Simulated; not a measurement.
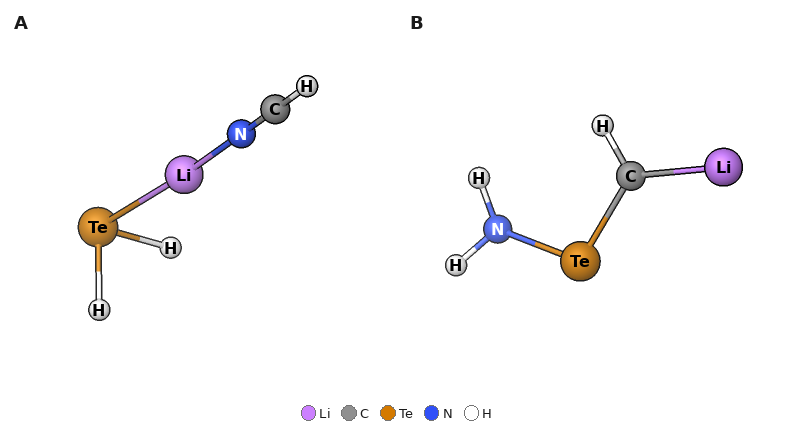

2 stationary structures of one formula. Charge +1, singlet. Geometries: PBE-D4/def2-SVP. Electronic energies: PBE-D4/def2-SVP, without zero-point energy. No frequency run is at hand to confirm each as a minimum. Each is one conformer, not always the lowest.

Which structure is the most stable?

A is lowest; B lies 48.2 kcal/mol above it (C1).

Timing: of two timed runs behind this (inputs of 7 atoms), the shorter took 14 s of wall time and the longer 69 s, on 2 threads of Arm Neoverse V2. The hosts were shared with other jobs. The program was a development build.
